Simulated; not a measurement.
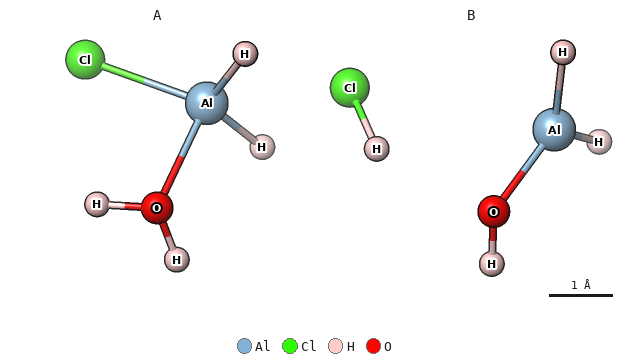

Two geometries of AlH$_{4}$OCl, drawn at one scale. One is the start of a relaxation, the other its converged end. The picture is a ball-and-stick view, seen face on.

The calculation used an electronic-structure code, RKS BLYP/def2-TZVP. Settings: no spin polarisation; force threshold 0.03 eV/Å; at most 50 steps.

Q: Which one is relaxed?

A: Structure A is the relaxed one. The run was meant to prepare an end point of a later path (reaction) calculation, from a guessed geometry; whether the relaxed structure still is that end point isn't judged here. The largest move after the best rigid fit is that of an H atom, 1.11 Å. Largest moves by element: H 1.11 Å, Cl 0.94 Å, Al 0.72 Å, O 0.37 Å. Among the contacts that change: Cl–H 1.341 → 2.699 Å, Al–Cl 3.429 → 2.182 Å, H–O 2.206 → 0.981 Å, Al–O 1.763 → 2.047 Å. New bonds form, among them: Al–Cl (3.43 → 2.18 Å), H–O (2.21 → 0.98 Å). Bonds break, among them: Cl–H (1.34 → 2.70 Å). Among the angles between lasting bonds that change: H–Al–O 119.0° → 98.3°, H–Al–O 114.5° → 104.4°, Al–O–H 119.2° → 113.9°. Over 23 accepted moves (26 points after the start) the energy falls by 20.5 kcal/mol. Largest force component: 0.72 eV/Å at the start, 0.024 eV/Å at the end. The line search rejected the trial steps at points 2, 4, 12 of the run, counted from 0. The run took 23 s on 4 threads of AMD EPYC 7B13 (Zen 3), on a shared host, peak memory 0.23 GiB.

Limits of the set-up: the start holds two separate molecules, 2.2 Å apart at their closest, whose relative position is a soft coordinate and is computed without a dispersion correction.
